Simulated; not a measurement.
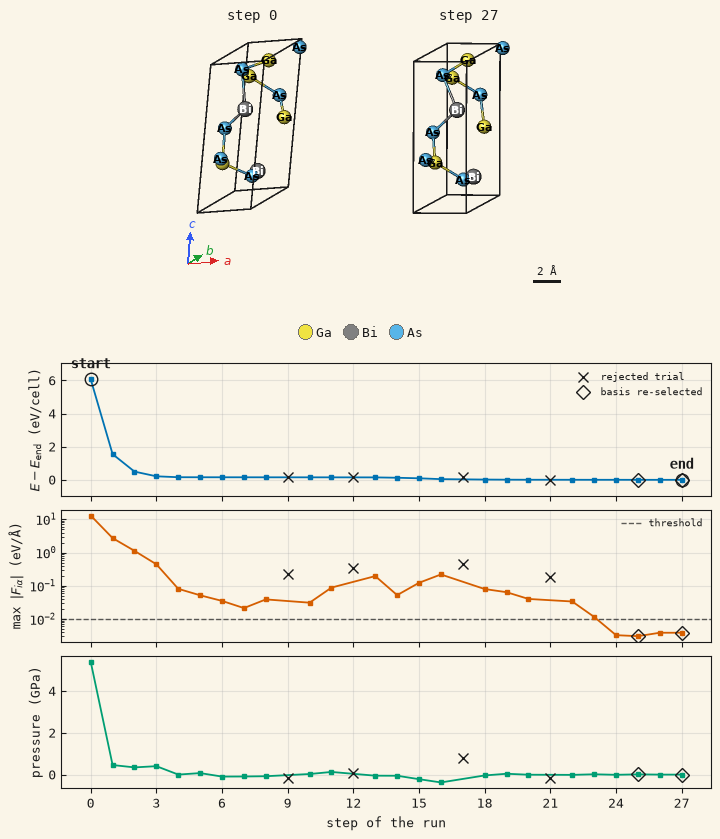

First and last geometry of a relaxation of crystalline Ga$_{2}$BiAs$_{3}$ (built on the Cu2GeS3-44 type type), with the history of the run. A ball-and-stick model of the cell of the calculation, reduced to other axes, seen slightly off an axis. Lengths and directions refer to the drawn axes.

Case: shaken.

The calculation used an electronic-structure code, DFT, PBEsol, plane waves, PAW. (plane-wave cutoff 420 eV; k-point mesh 6 × 6 × 6; occupations fermi dirac; smearing width 0.05 eV; no spin polarisation; cell and atoms relaxed; force threshold 0.01 eV/Å; at most 120 steps)

Question: Read the history and describe the run.

Answer: It converged. A Ga atom moves most relative to the cell: 0.52 Å roughly along [−3 0 −1]. Largest moves by element: Ga 0.52 Å, As 0.48 Å, Bi 0.47 Å. The drawn cell changes as follows: a 4.104 → 4.048 Å (−1.4 %), b 7.457 → 6.816 Å (−8.6 %), c 11.278 → 11.486 Å (+1.8 %), α 76.2° → 80.2°, β 80.4° → 90.0°, γ 74.4° → 76.8°; the volume changes by −5.4 %. Among the contacts that change: As–Ga 1.821 → 2.495 Å, As–Bi 3.208 → 2.789 Å, As–Ga 2.857 → 2.467 Å, As–Ga 2.136 → 2.467 Å. Among the angles between lasting bonds that change: Ga–As–Bi 94.2° → 133.8°, As–Ga–As 122.8° → 93.1°, As–Bi–As 111.9° → 141.0°. The space group stays P1 (No. 1). Over 21 accepted moves (27 points after the start) the energy falls by 6.070 eV per cell of the calculation. Largest force component: 13 eV/Å at the start, 0.0039 eV/Å at the end. Pressure: 5.40 GPa at the start and 0.00 GPa at the end. The line search rejected the trial steps at points 9, 12, 17, 21 of the run, counted from 0. The SCF was repeated twice at an unchanged geometry on a basis and grid sized afresh for the cell, which shifted the energy by 1.3 meV per cell of the calculation at most.

```json
{"step": "0", "E − E(0), meV/atom": "0.00", "largest force component, eV/Å": "12.9273", "pressure, GPa": "5.40", "volume, Å³/atom": "26.745", "note": ""}
{"step": "1", "E − E(0), meV/atom": "-376.58", "largest force component, eV/Å": "2.7180", "pressure, GPa": "0.46", "volume, Å³/atom": "26.648", "note": ""}
{"step": "2", "E − E(0), meV/atom": "-464.46", "largest force component, eV/Å": "1.1231", "pressure, GPa": "0.35", "volume, Å³/atom": "26.299", "note": ""}
{"step": "3", "E − E(0), meV/atom": "-488.13", "largest force component, eV/Å": "0.4427", "pressure, GPa": "0.41", "volume, Å³/atom": "26.253", "note": ""}
{"step": "4", "E − E(0), meV/atom": "-492.74", "largest force component, eV/Å": "0.0811", "pressure, GPa": "0.00", "volume, Å³/atom": "26.486", "note": ""}
{"step": "5", "E − E(0), meV/atom": "-492.92", "largest force component, eV/Å": "0.0518", "pressure, GPa": "0.07", "volume, Å³/atom": "26.455", "note": ""}
{"step": "6", "E − E(0), meV/atom": "-493.01", "largest force component, eV/Å": "0.0351", "pressure, GPa": "-0.09", "volume, Å³/atom": "26.530", "note": ""}
{"step": "7", "E − E(0), meV/atom": "-493.08", "largest force component, eV/Å": "0.0214", "pressure, GPa": "-0.09", "volume, Å³/atom": "26.529", "note": ""}
{"step": "8", "E − E(0), meV/atom": "-493.18", "largest force component, eV/Å": "0.0390", "pressure, GPa": "-0.08", "volume, Å³/atom": "26.520", "note": ""}
{"step": "9", "E − E(0), meV/atom": "-489.34", "largest force component, eV/Å": "0.2310", "pressure, GPa": "-0.18", "volume, Å³/atom": "26.383", "note": "rejected"}
{"step": "10", "E − E(0), meV/atom": "-493.29", "largest force component, eV/Å": "0.0311", "pressure, GPa": "0.03", "volume, Å³/atom": "26.474", "note": ""}
{"step": "11", "E − E(0), meV/atom": "-493.36", "largest force component, eV/Å": "0.0884", "pressure, GPa": "0.13", "volume, Å³/atom": "26.347", "note": ""}
{"step": "12", "E − E(0), meV/atom": "-491.54", "largest force component, eV/Å": "0.3325", "pressure, GPa": "0.07", "volume, Å³/atom": "26.332", "note": "rejected"}
{"step": "13", "E − E(0), meV/atom": "-493.60", "largest force component, eV/Å": "0.1958", "pressure, GPa": "-0.05", "volume, Å³/atom": "26.476", "note": ""}
{"step": "14", "E − E(0), meV/atom": "-495.42", "largest force component, eV/Å": "0.0525", "pressure, GPa": "-0.05", "volume, Å³/atom": "26.324", "note": ""}
{"step": "15", "E − E(0), meV/atom": "-498.15", "largest force component, eV/Å": "0.1232", "pressure, GPa": "-0.22", "volume, Å³/atom": "26.111", "note": ""}
{"step": "16", "E − E(0), meV/atom": "-502.37", "largest force component, eV/Å": "0.2193", "pressure, GPa": "-0.37", "volume, Å³/atom": "25.696", "note": ""}
{"step": "17", "E − E(0), meV/atom": "-490.01", "largest force component, eV/Å": "0.4571", "pressure, GPa": "0.81", "volume, Å³/atom": "25.092", "note": "rejected"}
{"step": "18", "E − E(0), meV/atom": "-504.55", "largest force component, eV/Å": "0.0799", "pressure, GPa": "-0.04", "volume, Å³/atom": "25.584", "note": ""}
{"step": "19", "E − E(0), meV/atom": "-505.10", "largest force component, eV/Å": "0.0643", "pressure, GPa": "0.04", "volume, Å³/atom": "25.375", "note": ""}
{"step": "20", "E − E(0), meV/atom": "-505.48", "largest force component, eV/Å": "0.0403", "pressure, GPa": "0.00", "volume, Å³/atom": "25.432", "note": ""}
{"step": "21", "E − E(0), meV/atom": "-504.88", "largest force component, eV/Å": "0.1881", "pressure, GPa": "-0.14", "volume, Å³/atom": "25.332", "note": "rejected"}
{"step": "22", "E − E(0), meV/atom": "-505.61", "largest force component, eV/Å": "0.0338", "pressure, GPa": "-0.01", "volume, Å³/atom": "25.394", "note": ""}
{"step": "23", "E − E(0), meV/atom": "-505.72", "largest force component, eV/Å": "0.0116", "pressure, GPa": "0.02", "volume, Å³/atom": "25.330", "note": ""}
{"step": "24", "E − E(0), meV/atom": "-505.72", "largest force component, eV/Å": "0.0033", "pressure, GPa": "-0.01", "volume, Å³/atom": "25.337", "note": ""}
{"step": "25", "E − E(0), meV/atom": "-505.83", "largest force component, eV/Å": "0.0031", "pressure, GPa": "0.01", "volume, Å³/atom": "25.337", "note": "same geometry, new basis"}
{"step": "26", "E − E(0), meV/atom": "-505.85", "largest force component, eV/Å": "0.0039", "pressure, GPa": "0.00", "volume, Å³/atom": "25.313", "note": ""}
{"step": "27", "E − E(0), meV/atom": "-505.85", "largest force component, eV/Å": "0.0039", "pressure, GPa": "0.00", "volume, Å³/atom": "25.313", "note": "same geometry, new basis"}
```

Timing: the PBEsol relaxation behind this (12 atoms in its input) took 2.3 min of wall time on one NVIDIA H100 GPU, with 2 threads of AMD EPYC 7R13 (Zen 3). The host was shared, so the time is rough. The program was a development build.
